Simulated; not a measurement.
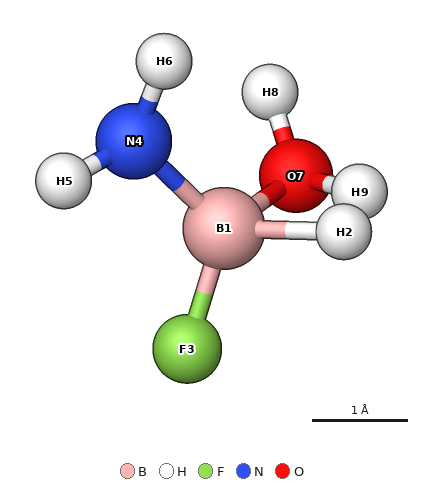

Figure 1. The structure as given in the input (ball-and-stick view, seen at a tilt; atoms are numbered from 1 in the order of the input).

Run report: BNH$_{5}$OF, molecular dynamics (part 1 of 4)

- system: BNH$_{5}$OF
- method: RHF/def2-SVP

It belongs to a series of runs on one base structure; here: dynamics from the highest image of the converged band. Figures and captions count atoms from 1; the log counts them from 0 in places.

**The input**
```yaml
crystal:
  periodic: [false, false, false]
  atoms:
    - { symbol: B, position_ang: [-0.177968, 0.247863, 0.019099] }
    - { symbol: H, position_ang: [-0.38074, -0.081448, 1.403612] }
    - { symbol: F, position_ang: [0.940054, -0.371429, -0.375818] }
    - { symbol: "N", position_ang: [-1.361055, 0.086183, -0.790082] }
    - { symbol: H, position_ang: [-1.375907, -0.721329, -1.381778] }
    - { symbol: H, position_ang: [-2.26488, 0.253545, -0.396366] }
    - { symbol: O, position_ang: [0.095935, 1.700284, 0.470075] }
    - { symbol: H, position_ang: [-0.550652, 2.309532, 0.135958] }
    - { symbol: H, position_ang: [-0.206487, 0.953098, 1.341702] }
basis:
  gaussian: { orbitals: def2-SVP }
hamiltonian:
  xc: hf
md:
  timestep: 0.5
  n_steps: 200
  ensemble: nve
  temperature: 300.0
  initial_velocities: maxwell_boltzmann
  seed: 7312
```

Run on 1 thread of Arm Neoverse V2, 24 GiB of memory available, shared host.

Run as:
```bash
dft run input.yaml --threads 1 --pin off --max-ram 2048MiB --backend cpu --events-out ev --progress --plain --runs-dir out
```

**The program's output**
```
Engine: dft, aarch64-unknown-linux-gnu
Functional definition: HF
  exchange = exact_x
  correlation = 0
880 factors; integrals over basis functions are off by at most 4.2e-4 eV
mean field evaluation 1: about -6967.1366 eV, gradient 4.2e1 eV
mean field evaluation 2: about -6967.2838 eV, gradient 4.2e1 eV
mean field evaluation 4: about -6970.7992 eV, gradient 3.0e0 eV
mean field evaluation 8: about -6970.8362 eV, gradient 1.9e-4 eV
mean field -6970.83618349 eV, -256.1735047409 hartree, gradient 2.3e-5 eV, S^2 0.000000; 0 other end points of the search recorded, 0 dependent functions left out
the calculation of the forces begins
reference -6970.83618349 eV, -256.1735047409 hartree; 17, 17 occupied and 64, 64 virtual orbitals, 880 factors
md step     0: t =     0.00 fs  T =   300.0 K  F+E_penalty+E_count = -6970.83618349 eV  E_kin = 0.271446 eV  conserved = -6970.56473749 eV  (34 SCF iters)
these checks for a lower state are left out or cut short: starts, cluster_reference, orbital_swaps, neighbouring_geometries, increment
880 factors; integrals over basis functions are off by at most 4.4e-4 eV
mean field evaluation 16: about -6970.8299 eV, gradient 9.1e-3 eV
mean field -6970.82985309 eV, -256.1732721027 hartree, gradient 2.5e-5 eV, S^2 0.000000; 0 other end points of the search recorded, 0 dependent functions left out
the calculation of the forces begins
reference -6970.82985309 eV, -256.1732721027 hartree; 17, 17 occupied and 64, 64 virtual orbitals, 880 factors
md step     1: t =     0.50 fs  T =   293.2 K  F+E_penalty+E_count = -6970.82985309 eV  E_kin = 0.265260 eV  conserved = -6970.56459276 eV  (37 SCF iters)
[... from here on the SCF iterations and repeated set-up lines of each step are left out, up to the last step ...]
md step     2: t =     1.00 fs  T =   275.4 K  F+E_penalty+E_count = -6970.81338101 eV  E_kin = 0.249220 eV  conserved = -6970.56416125 eV  (36 SCF iters)
md step     3: t =     1.50 fs  T =   254.1 K  F+E_penalty+E_count = -6970.79353476 eV  E_kin = 0.229871 eV  conserved = -6970.56366417 eV  (36 SCF iters)
md step     4: t =     2.00 fs  T =   237.2 K  F+E_penalty+E_count = -6970.77803322 eV  E_kin = 0.214665 eV  conserved = -6970.56336787 eV  (36 SCF iters)
md step     5: t =     2.50 fs  T =   229.9 K  F+E_penalty+E_count = -6970.77147545 eV  E_kin = 0.208056 eV  conserved = -6970.56341974 eV  (37 SCF iters)
md step     6: t =     3.00 fs  T =   231.4 K  F+E_penalty+E_count = -6970.77309470 eV  E_kin = 0.209340 eV  conserved = -6970.56375437 eV  (36 SCF iters)
md step     7: t =     3.50 fs  T =   236.0 K  F+E_penalty+E_count = -6970.77772819 eV  E_kin = 0.213579 eV  conserved = -6970.56414900 eV  (36 SCF iters)
md step     8: t =     4.00 fs  T =   237.4 K  F+E_penalty+E_count = -6970.77920558 eV  E_kin = 0.214835 eV  conserved = -6970.56437016 eV  (36 SCF iters)
md step     9: t =     4.50 fs  T =   231.7 K  F+E_penalty+E_count = -6970.77397958 eV  E_kin = 0.209688 eV  conserved = -6970.56429154 eV  (36 SCF iters)
md step    10: t =     5.00 fs  T =   220.2 K  F+E_penalty+E_count = -6970.76314942 eV  E_kin = 0.199215 eV  conserved = -6970.56393400 eV  (35 SCF iters)
md step    11: t =     5.50 fs  T =   208.6 K  F+E_penalty+E_count = -6970.75217923 eV  E_kin = 0.188735 eV  conserved = -6970.56344444 eV  (36 SCF iters)
md step    12: t =     6.00 fs  T =   205.1 K  F+E_penalty+E_count = -6970.74862200 eV  E_kin = 0.185592 eV  conserved = -6970.56302963 eV  (36 SCF iters)
md step    13: t =     6.50 fs  T =   216.7 K  F+E_penalty+E_count = -6970.75892337 eV  E_kin = 0.196069 eV  conserved = -6970.56285463 eV  (36 SCF iters)
md step    14: t =     7.00 fs  T =   246.4 K  F+E_penalty+E_count = -6970.78589702 eV  E_kin = 0.222945 eV  conserved = -6970.56295175 eV  (36 SCF iters)
md step    15: t =     7.50 fs  T =   292.9 K  F+E_penalty+E_count = -6970.82824778 eV  E_kin = 0.265039 eV  conserved = -6970.56320924 eV  (36 SCF iters)
md step    16: t =     8.00 fs  T =   352.4 K  F+E_penalty+E_count = -6970.88231847 eV  E_kin = 0.318862 eV  conserved = -6970.56345623 eV  (35 SCF iters)
md step    17: t =     8.50 fs  T =   421.3 K  F+E_penalty+E_count = -6970.94478298 eV  E_kin = 0.381192 eV  conserved = -6970.56359082 eV  (35 SCF iters)
md step    18: t =     9.00 fs  T =   498.1 K  F+E_penalty+E_count = -6971.01434716 eV  E_kin = 0.450675 eV  conserved = -6970.56367172 eV  (58 SCF iters)
md step    19: t =     9.50 fs  T =   582.6 K  F+E_penalty+E_count = -6971.09104402 eV  E_kin = 0.527135 eV  conserved = -6970.56390865 eV  (35 SCF iters)
md step    20: t =    10.00 fs  T =   672.8 K  F+E_penalty+E_count = -6971.17328296 eV  E_kin = 0.608798 eV  conserved = -6970.56448500 eV  (35 SCF iters)
md step    21: t =    10.50 fs  T =   762.7 K  F+E_penalty+E_count = -6971.25529788 eV  E_kin = 0.690068 eV  conserved = -6970.56523026 eV  (35 SCF iters)
md step    22: t =    11.00 fs  T =   844.4 K  F+E_penalty+E_count = -6971.32954817 eV  E_kin = 0.764067 eV  conserved = -6970.56548105 eV  (36 SCF iters)
md step    23: t =    11.50 fs  T =   918.1 K  F+E_penalty+E_count = -6971.39542973 eV  E_kin = 0.830703 eV  conserved = -6970.56472683 eV  (35 SCF iters)
md step    24: t =    12.00 fs  T =   996.0 K  F+E_penalty+E_count = -6971.46496470 eV  E_kin = 0.901228 eV  conserved = -6970.56373666 eV  (35 SCF iters)
md step    25: t =    12.50 fs  T =  1091.2 K  F+E_penalty+E_count = -6971.55144470 eV  E_kin = 0.987305 eV  conserved = -6970.56413984 eV  (35 SCF iters)
md step    26: t =    13.00 fs  T =  1196.1 K  F+E_penalty+E_count = -6971.64835387 eV  E_kin = 1.082264 eV  conserved = -6970.56609030 eV  (35 SCF iters)
md step    27: t =    13.50 fs  T =  1282.7 K  F+E_penalty+E_count = -6971.72845669 eV  E_kin = 1.160655 eV  conserved = -6970.56780134 eV  (35 SCF iters)
md step    28: t =    14.00 fs  T =  1326.6 K  F+E_penalty+E_count = -6971.76822609 eV  E_kin = 1.200331 eV  conserved = -6970.56789544 eV  (35 SCF iters)
md step    29: t =    14.50 fs  T =  1326.9 K  F+E_penalty+E_count = -6971.76727189 eV  E_kin = 1.200624 eV  conserved = -6970.56664806 eV  (35 SCF iters)
md step    30: t =    15.00 fs  T =  1304.2 K  F+E_penalty+E_count = -6971.74514355 eV  E_kin = 1.180053 eV  conserved = -6970.56509061 eV  (35 SCF iters)
md step    31: t =    15.50 fs  T =  1284.8 K  F+E_penalty+E_count = -6971.72650509 eV  E_kin = 1.162528 eV  conserved = -6970.56397679 eV  (35 SCF iters)
md step    32: t =    16.00 fs  T =  1288.6 K  F+E_penalty+E_count = -6971.72951732 eV  E_kin = 1.165988 eV  conserved = -6970.56352903 eV  (35 SCF iters)
md step    33: t =    16.50 fs  T =  1324.3 K  F+E_penalty+E_count = -6971.76192899 eV  E_kin = 1.198293 eV  conserved = -6970.56363632 eV  (35 SCF iters)
md step    34: t =    17.00 fs  T =  1390.6 K  F+E_penalty+E_count = -6971.82238650 eV  E_kin = 1.258280 eV  conserved = -6970.56410694 eV  (35 SCF iters)
md step    35: t =    17.50 fs  T =  1479.2 K  F+E_penalty+E_count = -6971.90322285 eV  E_kin = 1.338401 eV  conserved = -6970.56482161 eV  (35 SCF iters)
md step    36: t =    18.00 fs  T =  1576.7 K  F+E_penalty+E_count = -6971.99234585 eV  E_kin = 1.426594 eV  conserved = -6970.56575165 eV  (35 SCF iters)
md step    37: t =    18.50 fs  T =  1665.7 K  F+E_penalty+E_count = -6972.07397165 eV  E_kin = 1.507163 eV  conserved = -6970.56680821 eV  (35 SCF iters)
md step    38: t =    19.00 fs  T =  1727.3 K  F+E_penalty+E_count = -6972.13048403 eV  E_kin = 1.562919 eV  conserved = -6970.56756510 eV  (35 SCF iters)
md step    39: t =    19.50 fs  T =  1748.4 K  F+E_penalty+E_count = -6972.14922958 eV  E_kin = 1.582021 eV  conserved = -6970.56720809 eV  (36 SCF iters)
md step    40: t =    20.00 fs  T =  1733.9 K  F+E_penalty+E_count = -6972.13415018 eV  E_kin = 1.568831 eV  conserved = -6970.56531964 eV  (36 SCF iters)
md step    41: t =    20.50 fs  T =  1710.3 K  F+E_penalty+E_count = -6972.11063342 eV  E_kin = 1.547523 eV  conserved = -6970.56311073 eV  (36 SCF iters)
md step    42: t =    21.00 fs  T =  1707.9 K  F+E_penalty+E_count = -6972.10806241 eV  E_kin = 1.545305 eV  conserved = -6970.56275732 eV  (36 SCF iters)
md step    43: t =    21.50 fs  T =  1731.1 K  F+E_penalty+E_count = -6972.13087601 eV  E_kin = 1.566334 eV  conserved = -6970.56454153 eV  (35 SCF iters)
md step    44: t =    22.00 fs  T =  1755.8 K  F+E_penalty+E_count = -6972.15504303 eV  E_kin = 1.588650 eV  conserved = -6970.56639289 eV  (36 SCF iters)
md step    45: t =    22.50 fs  T =  1756.0 K  F+E_penalty+E_count = -6972.15557810 eV  E_kin = 1.588851 eV  conserved = -6970.56672696 eV  (35 SCF iters)
md step    46: t =    23.00 fs  T =  1727.4 K  F+E_penalty+E_count = -6972.12878966 eV  E_kin = 1.562986 eV  conserved = -6970.56580398 eV  (37 SCF iters)
md step    47: t =    23.50 fs  T =  1685.4 K  F+E_penalty+E_count = -6972.08960270 eV  E_kin = 1.524968 eV  conserved = -6970.56463429 eV  (36 SCF iters)
md step    48: t =    24.00 fs  T =  1650.4 K  F+E_penalty+E_count = -6972.05721921 eV  E_kin = 1.493306 eV  conserved = -6970.56391354 eV  (36 SCF iters)
md step    49: t =    24.50 fs  T =  1636.8 K  F+E_penalty+E_count = -6972.04470017 eV  E_kin = 1.480988 eV  conserved = -6970.56371245 eV  (36 SCF iters)
md step    50: t =    25.00 fs  T =  1649.5 K  F+E_penalty+E_count = -6972.05645739 eV  E_kin = 1.492512 eV  conserved = -6970.56394556 eV  (36 SCF iters)
md step    51: t =    25.50 fs  T =  1685.5 K  F+E_penalty+E_count = -6972.08955105 eV  E_kin = 1.525078 eV  conserved = -6970.56447269 eV  (59 SCF iters)
md step    52: t =    26.00 fs  T =  1735.8 K  F+E_penalty+E_count = -6972.13581208 eV  E_kin = 1.570601 eV  conserved = -6970.56521074 eV  (36 SCF iters)
md step    53: t =    26.50 fs  T =  1787.4 K  F+E_penalty+E_count = -6972.18333481 eV  E_kin = 1.617271 eV  conserved = -6970.56606415 eV  (37 SCF iters)
md step    54: t =    27.00 fs  T =  1825.3 K  F+E_penalty+E_count = -6972.21835655 eV  E_kin = 1.651560 eV  conserved = -6970.56679652 eV  (36 SCF iters)
md step    55: t =    27.50 fs  T =  1837.9 K  F+E_penalty+E_count = -6972.22969815 eV  E_kin = 1.662933 eV  conserved = -6970.56676508 eV  (36 SCF iters)
md step    56: t =    28.00 fs  T =  1825.7 K  F+E_penalty+E_count = -6972.21745187 eV  E_kin = 1.651923 eV  conserved = -6970.56552837 eV  (36 SCF iters)
md step    57: t =    28.50 fs  T =  1807.2 K  F+E_penalty+E_count = -6972.19893585 eV  E_kin = 1.635232 eV  conserved = -6970.56370405 eV  (36 SCF iters)
md step    58: t =    29.00 fs  T =  1808.1 K  F+E_penalty+E_count = -6972.19910451 eV  E_kin = 1.635987 eV  conserved = -6970.56311793 eV  (36 SCF iters)
md step    59: t =    29.50 fs  T =  1835.7 K  F+E_penalty+E_count = -6972.22563603 eV  E_kin = 1.660971 eV  conserved = -6970.56466528 eV  (35 SCF iters)
md step    60: t =    30.00 fs  T =  1868.2 K  F+E_penalty+E_count = -6972.25729325 eV  E_kin = 1.690417 eV  conserved = -6970.56687632 eV  (36 SCF iters)
md step    61: t =    30.50 fs  T =  1874.1 K  F+E_penalty+E_count = -6972.26357097 eV  E_kin = 1.695718 eV  conserved = -6970.56785276 eV  (37 SCF iters)
md step    62: t =    31.00 fs  T =  1838.8 K  F+E_penalty+E_count = -6972.23104187 eV  E_kin = 1.663801 eV  conserved = -6970.56724099 eV  (37 SCF iters)
md step    63: t =    31.50 fs  T =  1772.4 K  F+E_penalty+E_count = -6972.16948579 eV  E_kin = 1.603675 eV  conserved = -6970.56581038 eV  (36 SCF iters)
md step    64: t =    32.00 fs  T =  1698.8 K  F+E_penalty+E_count = -6972.10147658 eV  E_kin = 1.537115 eV  conserved = -6970.56436194 eV  (36 SCF iters)
md step    65: t =    32.50 fs  T =  1643.4 K  F+E_penalty+E_count = -6972.05030860 eV  E_kin = 1.486975 eV  conserved = -6970.56333314 eV  (36 SCF iters)
md step    66: t =    33.00 fs  T =  1624.6 K  F+E_penalty+E_count = -6972.03281703 eV  E_kin = 1.469935 eV  conserved = -6970.56288252 eV  (37 SCF iters)
md step    67: t =    33.50 fs  T =  1650.5 K  F+E_penalty+E_count = -6972.05646591 eV  E_kin = 1.493428 eV  conserved = -6970.56303814 eV  (38 SCF iters)
md step    68: t =    34.00 fs  T =  1718.5 K  F+E_penalty+E_count = -6972.11868128 eV  E_kin = 1.554912 eV  conserved = -6970.56376946 eV  (37 SCF iters)
md step    69: t =    34.50 fs  T =  1815.2 K  F+E_penalty+E_count = -6972.20736797 eV  E_kin = 1.642397 eV  conserved = -6970.56497079 eV  (36 SCF iters)
md step    70: t =    35.00 fs  T =  1919.2 K  F+E_penalty+E_count = -6972.30284694 eV  E_kin = 1.736530 eV  conserved = -6970.56631703 eV  (36 SCF iters)
md step    71: t =    35.50 fs  T =  2006.7 K  F+E_penalty+E_count = -6972.38297898 eV  E_kin = 1.815706 eV  conserved = -6970.56727311 eV  (36 SCF iters)
md step    72: t =    36.00 fs  T =  2061.8 K  F+E_penalty+E_count = -6972.43251987 eV  E_kin = 1.865516 eV  conserved = -6970.56700362 eV  (36 SCF iters)
md step    73: t =    36.50 fs  T =  2088.1 K  F+E_penalty+E_count = -6972.45471353 eV  E_kin = 1.889397 eV  conserved = -6970.56531648 eV  (36 SCF iters)
md step    74: t =    37.00 fs  T =  2110.0 K  F+E_penalty+E_count = -6972.47278194 eV  E_kin = 1.909197 eV  conserved = -6970.56358457 eV  (35 SCF iters)
md step    75: t =    37.50 fs  T =  2150.7 K  F+E_penalty+E_count = -6972.50985159 eV  E_kin = 1.946031 eV  conserved = -6970.56382082 eV  (36 SCF iters)
md step    76: t =    38.00 fs  T =  2205.8 K  F+E_penalty+E_count = -6972.56183768 eV  E_kin = 1.995833 eV  conserved = -6970.56600451 eV  (35 SCF iters)
md step    77: t =    38.50 fs  T =  2243.8 K  F+E_penalty+E_count = -6972.59817313 eV  E_kin = 2.030227 eV  conserved = -6970.56794616 eV  (36 SCF iters)
md step    78: t =    39.00 fs  T =  2236.5 K  F+E_penalty+E_count = -6972.59170732 eV  E_kin = 2.023669 eV  conserved = -6970.56803786 eV  (36 SCF iters)
md step    79: t =    39.50 fs  T =  2182.7 K  F+E_penalty+E_count = -6972.54158198 eV  E_kin = 1.974959 eV  conserved = -6970.56662331 eV  (36 SCF iters)
md step    80: t =    40.00 fs  T =  2105.8 K  F+E_penalty+E_count = -6972.47014047 eV  E_kin = 1.905357 eV  conserved = -6970.56478309 eV  (36 SCF iters)
md step    81: t =    40.50 fs  T =  2037.5 K  F+E_penalty+E_count = -6972.40695141 eV  E_kin = 1.843546 eV  conserved = -6970.56340521 eV  (36 SCF iters)
md step    82: t =    41.00 fs  T =  2002.7 K  F+E_penalty+E_count = -6972.37490947 eV  E_kin = 1.812044 eV  conserved = -6970.56286557 eV  (36 SCF iters)
md step    83: t =    41.50 fs  T =  2012.1 K  F+E_penalty+E_count = -6972.38376868 eV  E_kin = 1.820610 eV  conserved = -6970.56315900 eV  (36 SCF iters)
md step    84: t =    42.00 fs  T =  2061.8 K  F+E_penalty+E_count = -6972.42965299 eV  E_kin = 1.865546 eV  conserved = -6970.56410730 eV  (63 SCF iters)
md step    85: t =    42.50 fs  T =  2135.3 K  F+E_penalty+E_count = -6972.49759140 eV  E_kin = 1.932103 eV  conserved = -6970.56548825 eV  (36 SCF iters)
md step    86: t =    43.00 fs  T =  2208.4 K  F+E_penalty+E_count = -6972.56518707 eV  E_kin = 1.998179 eV  conserved = -6970.56700795 eV  (36 SCF iters)
md step    87: t =    43.50 fs  T =  2254.2 K  F+E_penalty+E_count = -6972.60775667 eV  E_kin = 2.039609 eV  conserved = -6970.56814777 eV  (36 SCF iters)
md step    88: t =    44.00 fs  T =  2253.2 K  F+E_penalty+E_count = -6972.60687196 eV  E_kin = 2.038742 eV  conserved = -6970.56812992 eV  (36 SCF iters)
md step    89: t =    44.50 fs  T =  2205.6 K  F+E_penalty+E_count = -6972.56207119 eV  E_kin = 1.995634 eV  conserved = -6970.56643751 eV  (36 SCF iters)
md step    90: t =    45.00 fs  T =  2137.1 K  F+E_penalty+E_count = -6972.49754931 eV  E_kin = 1.933699 eV  conserved = -6970.56385059 eV  (36 SCF iters)
md step    91: t =    45.50 fs  T =  2086.1 K  F+E_penalty+E_count = -6972.44998921 eV  E_kin = 1.887541 eV  conserved = -6970.56244850 eV  (36 SCF iters)
md step    92: t =    46.00 fs  T =  2073.3 K  F+E_penalty+E_count = -6972.43941819 eV  E_kin = 1.876001 eV  conserved = -6970.56341754 eV  (36 SCF iters)
md step    93: t =    46.50 fs  T =  2085.9 K  F+E_penalty+E_count = -6972.45287054 eV  E_kin = 1.887332 eV  conserved = -6970.56553872 eV  (36 SCF iters)
md step    94: t =    47.00 fs  T =  2092.8 K  F+E_penalty+E_count = -6972.46053520 eV  E_kin = 1.893631 eV  conserved = -6970.56690377 eV  (36 SCF iters)
md step    95: t =    47.50 fs  T =  2073.0 K  F+E_penalty+E_count = -6972.44259868 eV  E_kin = 1.875722 eV  conserved = -6970.56687662 eV  (35 SCF iters)
md step    96: t =    48.00 fs  T =  2026.6 K  F+E_penalty+E_count = -6972.39965879 eV  E_kin = 1.833717 eV  conserved = -6970.56594191 eV  (36 SCF iters)
md step    97: t =    48.50 fs  T =  1969.2 K  F+E_penalty+E_count = -6972.34657006 eV  E_kin = 1.781766 eV  conserved = -6970.56480427 eV  (36 SCF iters)
md step    98: t =    49.00 fs  T =  1920.7 K  F+E_penalty+E_count = -6972.30186075 eV  E_kin = 1.737905 eV  conserved = -6970.56395604 eV  (36 SCF iters)
md step    99: t =    49.50 fs  T =  1896.6 K  F+E_penalty+E_count = -6972.27974445 eV  E_kin = 1.716112 eV  conserved = -6970.56363227 eV  (36 SCF iters)
md step   100: t =    50.00 fs  T =  1903.3 K  F+E_penalty+E_count = -6972.28601908 eV  E_kin = 1.722141 eV  conserved = -6970.56387825 eV  (36 SCF iters)
md step   101: t =    50.50 fs  T =  1936.8 K  F+E_penalty+E_count = -6972.31706463 eV  E_kin = 1.752431 eV  conserved = -6970.56463354 eV  (36 SCF iters)
md step   102: t =    51.00 fs  T =  1983.9 K  F+E_penalty+E_count = -6972.36080435 eV  E_kin = 1.795048 eV  conserved = -6970.56575682 eV  (37 SCF iters)
md step   103: t =    51.50 fs  T =  2025.2 K  F+E_penalty+E_count = -6972.39933700 eV  E_kin = 1.832416 eV  conserved = -6970.56692116 eV  (36 SCF iters)
md step   104: t =    52.00 fs  T =  2041.5 K  F+E_penalty+E_count = -6972.41467503 eV  E_kin = 1.847216 eV  conserved = -6970.56745910 eV  (38 SCF iters)
md step   105: t =    52.50 fs  T =  2025.4 K  F+E_penalty+E_count = -6972.39922201 eV  E_kin = 1.832658 eV  conserved = -6970.56656431 eV  (38 SCF iters)
md step   106: t =    53.00 fs  T =  1992.3 K  F+E_penalty+E_count = -6972.36692605 eV  E_kin = 1.802647 eV  conserved = -6970.56427890 eV  (38 SCF iters)
md step   107: t =    53.50 fs  T =  1976.6 K  F+E_penalty+E_count = -6972.35080784 eV  E_kin = 1.788427 eV  conserved = -6970.56238070 eV  (37 SCF iters)
md step   108: t =    54.00 fs  T =  2004.6 K  F+E_penalty+E_count = -6972.37671306 eV  E_kin = 1.813786 eV  conserved = -6970.56292709 eV  (37 SCF iters)
md step   109: t =    54.50 fs  T =  2066.3 K  F+E_penalty+E_count = -6972.43514306 eV  E_kin = 1.869644 eV  conserved = -6970.56549910 eV  (37 SCF iters)
md step   110: t =    55.00 fs  T =  2121.6 K  F+E_penalty+E_count = -6972.48737084 eV  E_kin = 1.919664 eV  conserved = -6970.56770721 eV  (37 SCF iters)
```

The run behind this (9 atoms in its input) took 3.2 min of wall time on one thread of Arm Neoverse V2. The machine was shared, and the program was a development build.
